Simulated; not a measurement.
# C2H4B2O: molecular dynamics

Aim: follow the molecule's vibrations and see whether its bonds hold. The start is relaxed first. Runs: 100 steps of 1 fs at constant energy, with velocities drawn for 300 K; 100 steps of 0.5 fs at constant energy (fourth-order Milne integrator), with velocities drawn for 1000 K; 100 steps of 1 fs at constant energy, with velocities drawn for 1000 K. SMILES of the start: B=CC=BO.

Program: an electronic-structure code. Level of theory: RKS B3LYP-D4/STO-3G. These are calculated values, not measurements.

## (1) The starting structure

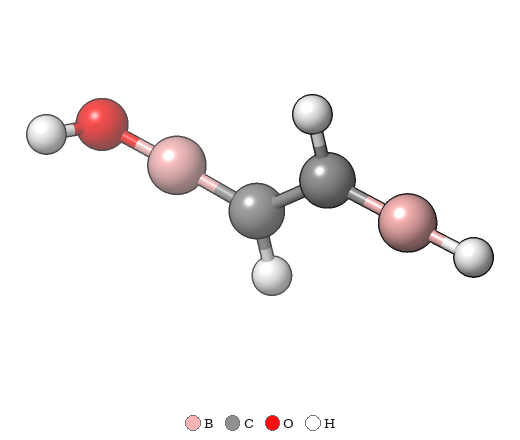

The starting structure, seen from a chosen angle (boron pink, carbon grey, oxygen red, hydrogen white).

Structure file:

```xyz
9

B    -1.2857    1.5323   -1.2711
C    -0.4547    0.9275   -0.3319
C    -0.1787   -0.4958   -0.0993
B     0.6791   -1.0485    0.8590
O     1.4639   -1.5986    1.7451
H    -1.9571    2.0492   -2.0454
H     0.0983    1.5794    0.3427
H    -0.7468   -1.1595   -0.7411
H     2.3817   -1.7861    1.5420
```

## (2) Preparing the start

Input file input.yaml:

```yaml
crystal:
  periodic: [false, false, false]
  atoms:
    - { symbol: B, position_ang: [-1.28572, 1.53226, -1.27109] }
    - { symbol: C, position_ang: [-0.45466, 0.92755, -0.33188] }
    - { symbol: C, position_ang: [-0.1787, -0.49578, -0.09932] }
    - { symbol: B, position_ang: [0.67907, -1.04845, 0.85897] }
    - { symbol: O, position_ang: [1.46386, -1.5986, 1.74511] }
    - { symbol: H, position_ang: [-1.95706, 2.04919, -2.04538] }
    - { symbol: H, position_ang: [0.09825, 1.57937, 0.3427] }
    - { symbol: H, position_ang: [-0.74679, -1.15947, -0.74112] }
    - { symbol: H, position_ang: [2.38175, -1.78606, 1.54201] }
basis:
  gaussian: { orbitals: STO-3G }
hamiltonian:
  xc: b3lyp
  dispersion: d4
relax:
  f_tol: 0.02
  max_steps: 40
```

Launch:

```
$ dft run input.yaml --threads 1 --pin off --max-ram 2048MiB --backend cpu --events-out ev --progress --plain --runs-dir out
```

Standard output (excerpt; [...] marks lines left out):

```text
Warning: RAYON_NUM_THREADS=1 ignored (pool sized by the plan → 1); use --threads N
[...]
Functional definition: B3LYP
[...]
432 factors; integrals over basis functions are off by at most 2.0e-5 eV
[...]
mean field -5464.16323244 eV, -200.8042950494 hartree, gradient 1.2e-5 eV, S^2 0.000000; 0 other end points of the search recorded, 0 dependent functions left out
[...]
reference -5464.16342338 eV, -200.8043020663 hartree; 17, 17 occupied and 12, 12 virtual orbitals, 432 factors
relax step   1: F+E_penalty+E_count = -5464.42478801 eV  Δ(F+E_penalty+E_count) = +0.000e0 eV  max|allowed force component| = 3.183e0 eV/Å  Δτ_max = 0.0000 Å  (25 SCF iters, accepted)
[...]
relax step   3: F+E_penalty+E_count = -5464.58681178 eV  Δ(F+E_penalty+E_count) = +3.303e-3 eV  max|allowed force component| = 7.420e-1 eV/Å  Δτ_max = 0.1091 Å  (29 SCF iters, rejected (line search))
[...]
relax step   5: F+E_penalty+E_count = -5464.60774159 eV  Δ(F+E_penalty+E_count) = +1.057e-2 eV  max|allowed force component| = 2.933e-1 eV/Å  Δτ_max = 0.1000 Å  (29 SCF iters, rejected (line search))
[...]
relax step   7: F+E_penalty+E_count = -5464.62231377 eV  Δ(F+E_penalty+E_count) = +4.094e-3 eV  max|allowed force component| = 1.531e-1 eV/Å  Δτ_max = 0.0500 Å  (28 SCF iters, rejected (line search))
[...]
relax step   9: F+E_penalty+E_count = -5464.62870019 eV  Δ(F+E_penalty+E_count) = -2.266e-4 eV  max|allowed force component| = 4.523e-2 eV/Å  Δτ_max = 0.0053 Å  (29 SCF iters, accepted)
[...]
relax step  10: F+E_penalty+E_count = -5464.62876929 eV  Δ(F+E_penalty+E_count) = -6.911e-5 eV  max|allowed force component| = 3.592e-2 eV/Å  Δτ_max = 0.0030 Å  (23 SCF iters, accepted)
[...]
relax step  11: F+E_penalty+E_count = -5464.62880857 eV  Δ(F+E_penalty+E_count) = -3.928e-5 eV  max|allowed force component| = 1.477e-2 eV/Å  Δτ_max = 0.0036 Å  (23 SCF iters, accepted)
432 factors; integrals over basis functions are off by at most 2.1e-5 eV
[...]
mean field -5464.36660027 eV, -200.8117686793 hartree, gradient 1.3e-5 eV, S^2 0.000000; 1 other end points of the search recorded, 0 dependent functions left out
[...]
reference -5464.36678910 eV, -200.8117756184 hartree; 17, 17 occupied and 12, 12 virtual orbitals, 432 factors
Total energy: -5464.62899740 eV, -200.8214115958 hartree
Atom 0 at    -1.268506     1.528495    -1.250780 Å, force     0.001234    -0.000358     0.000576 eV/Å
Atom 1 at    -0.441519     0.926941    -0.334762 Å, force     0.002183    -0.008244    -0.000195 eV/Å
Atom 2 at    -0.191042    -0.530673    -0.109539 Å, force     0.000239     0.014769    -0.002237 eV/Å
Atom 3 at     0.686313    -1.059698     0.816494 Å, force     0.000013     0.000105    -0.001748 eV/Å
Atom 4 at     1.417926    -1.579562     1.796576 Å, force     0.011981    -0.005653     0.006499 eV/Å
Atom 5 at    -1.956567     2.069007    -2.011592 Å, force    -0.002422     0.000216     0.001125 eV/Å
Atom 6 at     0.116097     1.607840     0.331823 Å, force     0.000265     0.001188    -0.000598 eV/Å
Atom 7 at    -0.750628    -1.216400    -0.759422 Å, force    -0.004903    -0.004147    -0.005572 eV/Å
Atom 8 at     2.387926    -1.745939     1.521202 Å, force    -0.008591     0.002123     0.002151 eV/Å
Dipole moment:     0.474517    -0.189861     0.086402 e Å
```

It took 31 s on 1 thread of an Arm CPU, shared host; peak memory 0.12 GiB.

The steps of the relaxation:

```csv
step,energy from step 1 (eV),largest force component (eV/Å)
1,0.0000,3.1832
2,-0.1653,1.0056
3x,-0.1620,0.7420
4,-0.1935,0.5932
5x,-0.1830,0.2933
6,-0.2016,0.1117
7x,-0.1975,0.1531
8,-0.2037,0.0718
9,-0.2039,0.0452
10,-0.2040,0.0359
11,-0.2040,0.0148
```

Step 1 is the start. 3 steps were tried and not accepted (marked x).

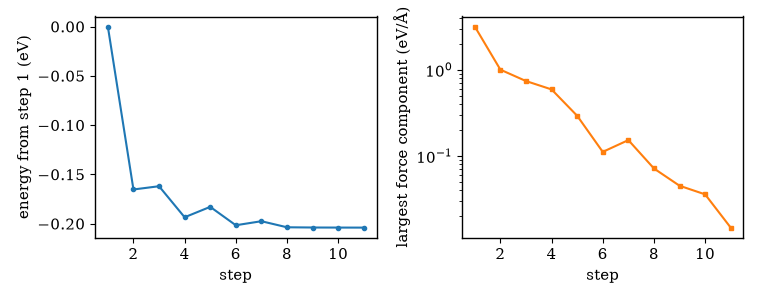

Energy and largest force along the relaxation.

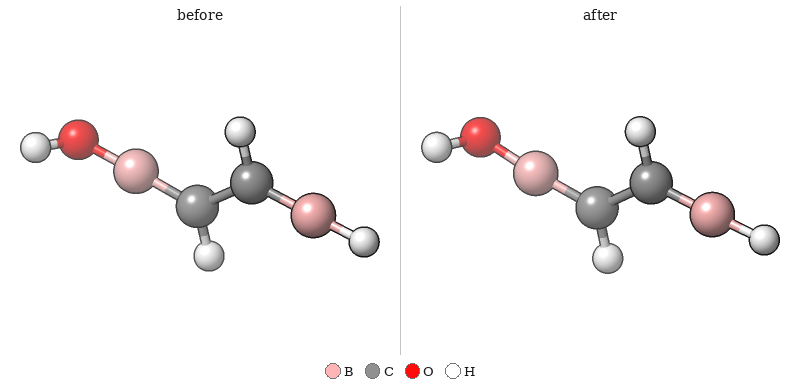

The structure before (left) and after (right), drawn at the same scale.

After: Bond lengths: B1–C2 1.373 Å, C2–C3 1.496 Å, C3–B4 1.381 Å, B4–O5 1.329 Å, B1–H6 1.159 Å, C2–H7 1.104 Å, C3–H8 1.098 Å, O5–H9 1.022 Å. Angles: B1–C2–C3 128.9°, B1–C2–H7 115.9°, C3–C2–H7 115.2°, C2–B1–H6 178.2°, C2–C3–B4 125.5°, C2–C3–H8 115.7°, B4–C3–H8 118.8°, C3–B4–O5 173.8°, B4–O5–H9 112.8°.

## (3) Run 1

100 steps of 1 fs at constant energy, with velocities drawn for 300 K, from the relaxed start.

Input file input.yaml:

```yaml
crystal:
  periodic: [false, false, false]
  atoms:
    - { symbol: B, position_ang: [-1.268506, 1.528495, -1.25078] }
    - { symbol: C, position_ang: [-0.441519, 0.926941, -0.334762] }
    - { symbol: C, position_ang: [-0.191042, -0.530673, -0.109539] }
    - { symbol: B, position_ang: [0.686313, -1.059698, 0.816494] }
    - { symbol: O, position_ang: [1.417926, -1.579562, 1.796576] }
    - { symbol: H, position_ang: [-1.956567, 2.069007, -2.011592] }
    - { symbol: H, position_ang: [0.116097, 1.60784, 0.331823] }
    - { symbol: H, position_ang: [-0.750628, -1.2164, -0.759422] }
    - { symbol: H, position_ang: [2.387926, -1.745939, 1.521202] }
basis:
  gaussian: { orbitals: STO-3G }
hamiltonian:
  xc: b3lyp
  dispersion: d4
md:
  timestep: 1.0
  n_steps: 100
  ensemble: nve
  temperature: 300.0
  initial_velocities: maxwell_boltzmann
  seed: 590468
```

Launch:

```
$ dft run input.yaml --threads 1 --pin off --max-ram 2048MiB --backend cpu --events-out ev --progress --plain --runs-dir out
```

Standard output (excerpt; [...] marks lines left out):

```text
Warning: RAYON_NUM_THREADS=1 ignored (pool sized by the plan → 1); use --threads N
[...]
[... 1 set-up line as earlier in the session ...]
[...]
433 factors; integrals over basis functions are off by at most 2.1e-5 eV
[...]
mean field -5464.36660143 eV, -200.8117687218 hartree, gradient 2.2e-5 eV, S^2 0.000000; 0 other end points of the search recorded, 0 dependent functions left out
[...]
reference -5464.36679026 eV, -200.8117756612 hartree; 17, 17 occupied and 12, 12 virtual orbitals, 433 factors
md step     0: t =     0.00 fs  T =   300.0 K  F+E_penalty+E_count = -5464.62880971 eV  E_kin = 0.271446 eV  conserved = -5464.35736371 eV  (25 SCF iters)
[...]
md step    12: t =    12.00 fs  T =   133.2 K  F+E_penalty+E_count = -5464.46717473 eV  E_kin = 0.120487 eV  conserved = -5464.34668819 eV  (29 SCF iters, 3 dispersion substeps)
[...]
md step    24: t =    24.00 fs  T =   182.9 K  F+E_penalty+E_count = -5464.51717194 eV  E_kin = 0.165518 eV  conserved = -5464.35165353 eV  (30 SCF iters, 3 dispersion substeps)
[...]
md step    36: t =    36.00 fs  T =   114.7 K  F+E_penalty+E_count = -5464.45443993 eV  E_kin = 0.103785 eV  conserved = -5464.35065505 eV  (29 SCF iters, 3 dispersion substeps)
[...]
md step    48: t =    48.00 fs  T =   137.1 K  F+E_penalty+E_count = -5464.47648212 eV  E_kin = 0.124046 eV  conserved = -5464.35243621 eV  (30 SCF iters, 3 dispersion substeps)
md step    49: t =    49.00 fs  T =   172.7 K  F+E_penalty+E_count = -5464.51274123 eV  E_kin = 0.156238 eV  conserved = -5464.35650358 eV  (29 SCF iters, 3 dispersion substeps)
```

## (4) The log goes on: dynamics from the start

The log, continued (excerpt; [...] marks lines left out):

```text
md step    50: t =    50.00 fs  T =   126.9 K  F+E_penalty+E_count = -5464.46547902 eV  E_kin = 0.114778 eV  conserved = -5464.35070112 eV  (28 SCF iters, 3 dispersion substeps)
[...]
md step    62: t =    62.00 fs  T =   153.9 K  F+E_penalty+E_count = -5464.49119568 eV  E_kin = 0.139252 eV  conserved = -5464.35194344 eV  (28 SCF iters, 3 dispersion substeps)
[...]
md step    74: t =    74.00 fs  T =    65.1 K  F+E_penalty+E_count = -5464.40612836 eV  E_kin = 0.058889 eV  conserved = -5464.34723977 eV  (29 SCF iters, 3 dispersion substeps)
[...]
md step    86: t =    86.00 fs  T =   121.3 K  F+E_penalty+E_count = -5464.45815008 eV  E_kin = 0.109784 eV  conserved = -5464.34836658 eV  (31 SCF iters, 3 dispersion substeps)
[...]
Total energy: -5464.44248639 eV, -200.8145574425 hartree
Atom 0 at    -1.326628     1.494745    -1.276332 Å, force    -0.218160    -0.175333    -0.374304 eV/Å
Atom 1 at    -0.453061     0.979076    -0.352383 Å, force     0.531857     0.054532    -0.201996 eV/Å
Atom 2 at    -0.131349    -0.476015    -0.082071 Å, force     0.821597     2.320339     1.474269 eV/Å
Atom 3 at     0.688844    -1.025614     0.879629 Å, force    -0.213194     0.071336    -0.251998 eV/Å
Atom 4 at     1.415551    -1.665111     1.784860 Å, force    -1.481797     0.299792     0.653162 eV/Å
Atom 5 at    -1.995417     1.925076    -2.131778 Å, force     0.072251     0.017158     0.318913 eV/Å
Atom 6 at     0.161883     1.783787     0.118006 Å, force    -0.128591    -0.592940     0.256602 eV/Å
Atom 7 at    -0.653537    -1.126478    -0.711466 Å, force    -1.168611    -1.653920    -1.443025 eV/Å
Atom 8 at     2.344016    -1.786121     1.472811 Å, force     1.784648    -0.340963    -0.431623 eV/Å
Dipole moment:     0.475036    -0.166525     0.073957 e Å
```

It took 3.8 min on 1 thread of an Arm CPU, shared host; peak memory 0.09 GiB.

## (5) The trajectory

The trajectory, every 8 steps (energies from step 0):

```csv
time (fs),T (K),potential energy change (meV/atom),total energy change (meV/atom)
0.0,300,0.0,0.00
8.0,126,18.4,0.93
16.0,131,18.2,1.17
24.0,183,12.4,0.63
32.0,95,21.5,0.96
40.0,212,9.2,0.30
48.0,137,16.9,0.55
56.0,91,22.5,1.41
64.0,153,15.5,0.72
72.0,133,17.0,0.30
80.0,143,16.8,0.96
88.0,141,16.6,0.61
96.0,106,20.7,1.20
100.0,107,20.7,1.29
```

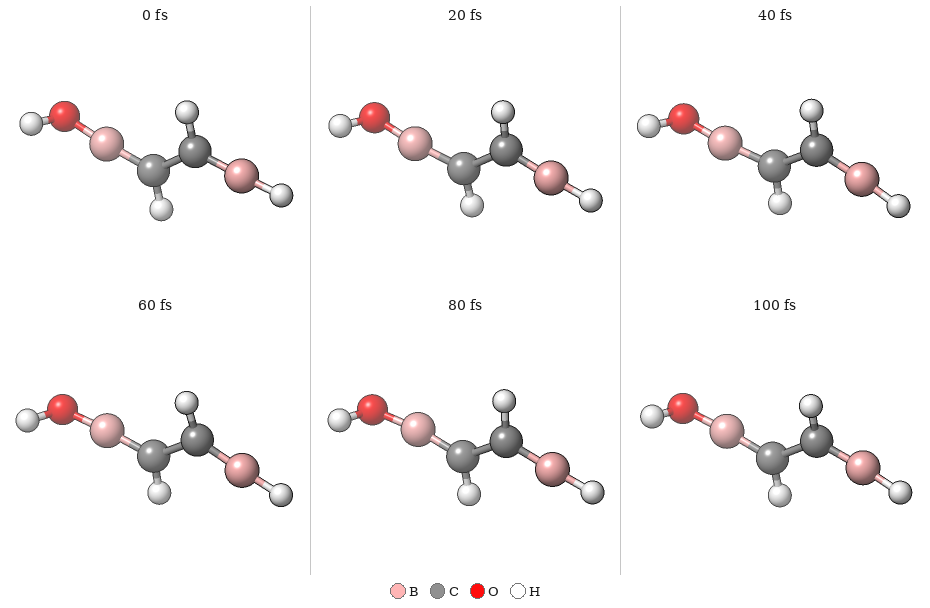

The system at six times, viewed from a chosen angle. Sticks join atoms within a bonding distance in each frame.

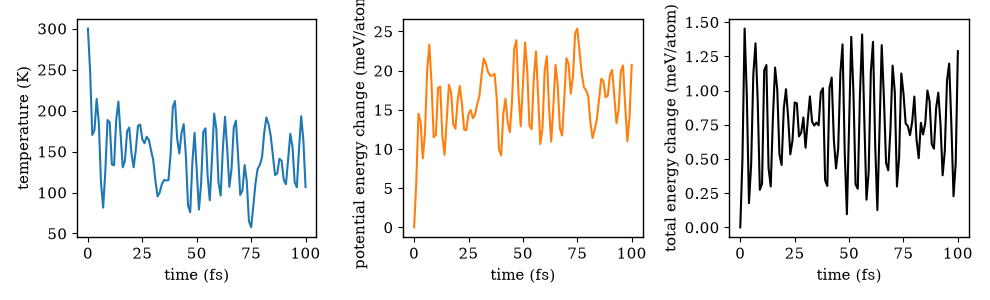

Traces against time; each panel has its own scale.

## (6) Snapshots as a file

Positions (Å) and forces (eV/Å):

```xyz
9
time_fs=12.0 T=133 dE=0.1616
B    -1.271    1.492   -1.278   -0.172    0.173    0.201
C    -0.468    0.956   -0.309    1.170   -0.147   -0.049
C    -0.167   -0.498   -0.100    0.549    1.614    1.190
B     0.724   -1.032    0.793    0.662   -0.561    0.935
O     1.400   -1.610    1.797   -1.864    0.745   -0.102
H    -2.018    1.970   -2.012   -0.176    0.092   -0.220
H     0.207    1.621    0.271   -0.478    0.017   -0.111
H    -0.783   -1.165   -0.621   -1.313   -1.534   -1.389
H     2.329   -1.853    1.561    1.623   -0.398   -0.455
9
time_fs=25.0 T=165 dE=0.1303
B    -1.303    1.469   -1.290    0.550   -0.420    0.603
C    -0.424    0.982   -0.328   -1.020    0.434   -0.614
C    -0.180   -0.468   -0.051   -0.351   -0.383   -1.018
B     0.764   -1.023    0.791   -0.210   -0.162    0.080
O     1.382   -1.638    1.791    1.809   -0.653   -0.236
H    -2.070    1.855   -2.068    0.021    0.092   -0.066
H     0.032    1.747    0.326    0.242   -0.294    0.043
H    -0.756   -1.175   -0.728    0.621    0.730    0.857
H     2.371   -1.958    1.555   -1.663    0.656    0.351
9
time_fs=38.0 T=147 dE=0.1474
B    -1.326    1.439   -1.288   -0.259    0.459   -0.596
C    -0.429    1.011   -0.351    0.081   -0.354    0.753
C    -0.167   -0.419   -0.036    0.187   -1.773   -0.523
B     0.766   -1.025    0.806   -0.832    0.681   -0.344
O     1.384   -1.671    1.786   -1.923    0.513    0.533
H    -2.026    1.805   -2.144    0.076   -0.082    0.184
H     0.074    1.695    0.343    0.043    0.348   -0.157
H    -0.707   -1.176   -0.685    0.418    0.840    0.594
H     2.307   -1.905    1.560    2.208   -0.631   -0.444
9
time_fs=50.0 T=127 dE=0.1633
B    -1.329    1.432   -1.298   -0.299    0.075   -0.345
C    -0.452    1.024   -0.325    0.545   -0.102   -0.423
C    -0.126   -0.430   -0.059    0.569    1.750    1.180
B     0.740   -1.006    0.848   -0.282    0.105   -0.348
O     1.384   -1.692    1.776    1.460   -0.271    0.095
H    -2.034    1.766   -2.168    0.089   -0.019    0.306
H     0.148    1.838    0.133   -0.091   -0.519    0.308
H    -0.736   -1.086   -0.625   -0.824   -1.238   -0.995
H     2.379   -1.913    1.522   -1.167    0.217    0.223
9
time_fs=62.0 T=154 dE=0.1376
B    -1.337    1.431   -1.315    0.358    0.134    0.567
C    -0.437    1.017   -0.345    0.028    0.386   -0.244
C    -0.124   -0.402   -0.061    0.550    0.202    0.789
B     0.698   -0.987    0.876    0.948   -0.640    0.816
O     1.403   -1.706    1.778    0.304    0.337   -0.902
H    -2.137    1.777   -2.087    0.128   -0.075    0.054
H     0.172    1.700    0.280   -0.455    0.187   -0.375
H    -0.617   -1.138   -0.655   -0.885   -0.886   -0.984
H     2.362   -1.948    1.432   -0.977    0.355    0.280
9
time_fs=75.0 T=58 dE=0.2282
B    -1.327    1.445   -1.295   -0.367   -0.085   -0.428
C    -0.416    1.015   -0.385   -0.082   -0.794    0.924
C    -0.118   -0.434   -0.045   -1.042    0.049   -1.998
B     0.682   -0.991    0.917   -0.164   -0.081   -0.436
O     1.408   -1.698    1.762   -0.948    0.049    0.999
H    -2.153    1.778   -2.016   -0.212    0.268   -0.388
H    -0.045    1.811    0.273    0.563   -0.042    0.257
H    -0.639   -1.148   -0.791    0.877    0.917    1.454
H     2.308   -1.893    1.391    1.376   -0.281   -0.385
9
time_fs=88.0 T=141 dE=0.1492
B    -1.345    1.458   -1.299    0.584    0.229    0.548
C    -0.438    0.992   -0.358   -0.132    0.474   -0.495
C    -0.117   -0.417   -0.087    0.362   -1.471    1.074
B     0.668   -1.007    0.911   -0.095    0.384   -0.672
O     1.416   -1.694    1.775    1.492    0.016   -0.447
H    -2.049    1.914   -2.102   -0.043   -0.150    0.048
H     0.191    1.677    0.239   -0.378    0.272   -0.202
H    -0.658   -1.184   -0.658   -0.120    0.095   -0.329
H     2.419   -1.816    1.437   -1.670    0.151    0.474
9
time_fs=100.0 T=107 dE=0.1865
B    -1.327    1.495   -1.276   -0.218   -0.175   -0.374
C    -0.453    0.979   -0.352    0.532    0.054   -0.202
C    -0.131   -0.476   -0.082    0.822    2.320    1.474
B     0.689   -1.026    0.880   -0.213    0.071   -0.252
O     1.416   -1.665    1.785   -1.482    0.300    0.653
H    -1.995    1.925   -2.132    0.072    0.017    0.319
H     0.162    1.784    0.118   -0.129   -0.593    0.257
H    -0.653   -1.127   -0.712   -1.169   -1.654   -1.443
H     2.344   -1.786    1.473    1.785   -0.341   -0.432
```

Reading of run 1. The temperature starts at 300 K and averages 136 K in the second half, where it ranges from 58 to 196 K. About half is expected from a start at a minimum: kinetic energy passes into potential energy until both shares match. The total energy strays from its start by at most 1.45 meV/atom, 9.9 % of the mean kinetic energy, which is poor: the step of 1 fs is too long for the fastest motion. The bonds all hold.

## (7) Run 2

100 steps of 0.5 fs at constant energy (fourth-order milne integrator), with velocities drawn for 1000 K, from the relaxed start. H is given a mass of 2.014 u.

Changes to input.yaml since step 3:

```diff
@@ -18,7 +18,8 @@
 md:
-  timestep: 1.0
+  timestep: 0.5
   n_steps: 100
-  ensemble: nve
-  temperature: 300.0
+  ensemble: nve_milne
+  temperature: 1000.0
   initial_velocities: maxwell_boltzmann
-  seed: 590468
+  seed: 442063
+  masses: [{ species: H, mass: 2.014 }]
```

Launch:

```
$ dft run input.yaml --threads 1 --pin off --max-ram 2048MiB --backend cpu --events-out ev --progress --plain --runs-dir out
```

Standard output (excerpt; [...] marks lines left out):

```text
Warning: RAYON_NUM_THREADS=1 ignored (pool sized by the plan → 1); use --threads N
[...]
[... 1 set-up line as earlier in the session ...]
[...]
433 factors; integrals over basis functions are off by at most 2.1e-5 eV
[...]
mean field -5464.36660143 eV, -200.8117687218 hartree, gradient 2.2e-5 eV, S^2 0.000000; 0 other end points of the search recorded, 0 dependent functions left out
[...]
reference -5464.36679026 eV, -200.8117756612 hartree; 17, 17 occupied and 12, 12 virtual orbitals, 433 factors
md step     0: t =     0.00 fs  T =  1000.0 K  F+E_penalty+E_count = -5464.62880971 eV  E_kin = 0.904820 eV  conserved = -5463.72398972 eV  (25 SCF iters)
[...]
md step    12: t =     6.00 fs  T =   405.2 K  F+E_penalty+E_count = -5464.09062099 eV  E_kin = 0.366655 eV  conserved = -5463.72396589 eV  (30 SCF iters, 3 dispersion substeps)
[...]
md step    24: t =    12.00 fs  T =   511.2 K  F+E_penalty+E_count = -5464.18658393 eV  E_kin = 0.462566 eV  conserved = -5463.72401842 eV  (29 SCF iters, 3 dispersion substeps)
[...]
md step    36: t =    18.00 fs  T =   565.6 K  F+E_penalty+E_count = -5464.23572075 eV  E_kin = 0.511734 eV  conserved = -5463.72398670 eV  (29 SCF iters, 3 dispersion substeps)
[...]
md step    48: t =    24.00 fs  T =   550.2 K  F+E_penalty+E_count = -5464.22187709 eV  E_kin = 0.497866 eV  conserved = -5463.72401092 eV  (29 SCF iters, 3 dispersion substeps)
md step    49: t =    24.50 fs  T =   595.7 K  F+E_penalty+E_count = -5464.26298440 eV  E_kin = 0.538990 eV  conserved = -5463.72399400 eV  (29 SCF iters, 3 dispersion substeps)
```

## (8) The output, continued: dynamics from the start

Output, continued (excerpt; [...] marks lines left out):

```text
md step    50: t =    25.00 fs  T =   629.2 K  F+E_penalty+E_count = -5464.29326665 eV  E_kin = 0.569268 eV  conserved = -5463.72399903 eV  (29 SCF iters, 3 dispersion substeps)
[...]
md step    62: t =    31.00 fs  T =   397.5 K  F+E_penalty+E_count = -5464.08364166 eV  E_kin = 0.359644 eV  conserved = -5463.72399768 eV  (29 SCF iters, 3 dispersion substeps)
[...]
md step    74: t =    37.00 fs  T =   539.6 K  F+E_penalty+E_count = -5464.21222585 eV  E_kin = 0.488230 eV  conserved = -5463.72399593 eV  (30 SCF iters, 3 dispersion substeps)
[...]
md step    86: t =    43.00 fs  T =   551.4 K  F+E_penalty+E_count = -5464.22293314 eV  E_kin = 0.498935 eV  conserved = -5463.72399828 eV  (29 SCF iters, 3 dispersion substeps)
[...]
Total energy: -5464.04394910 eV, -200.7999114674 hartree
Atom 0 at    -1.284777     1.378898    -1.261805 Å, force     0.805756    -0.448349     0.265660 eV/Å
Atom 1 at    -0.415279     1.089191    -0.241610 Å, force    -0.730834    -2.309593    -0.952953 eV/Å
Atom 2 at    -0.162174    -0.487154    -0.041718 Å, force    -1.757514     4.945039    -1.305131 eV/Å
Atom 3 at     0.714432    -0.956911     0.838297 Å, force     0.414141    -1.157243     0.313467 eV/Å
Atom 4 at     1.374275    -1.661346     1.708848 Å, force     1.248700    -0.602313     1.294016 eV/Å
Atom 5 at    -1.760518     1.437583    -2.296953 Å, force    -0.648543     0.301136    -0.466726 eV/Å
Atom 6 at     0.034831     1.844282     0.360914 Å, force     0.858024     0.489095     1.160187 eV/Å
Atom 7 at    -0.838676    -0.998846    -0.695246 Å, force    -0.261879    -1.182423    -0.437503 eV/Å
Atom 8 at     2.315705    -1.894728     1.392346 Å, force     0.072148    -0.035349     0.128984 eV/Å
Dipole moment:     0.469973    -0.168962     0.073607 e Å
```

Wall time 3.8 min (1 thread of an Arm CPU, shared host); peak memory 0.09 GiB.

(Continued in part 2 of 2.)
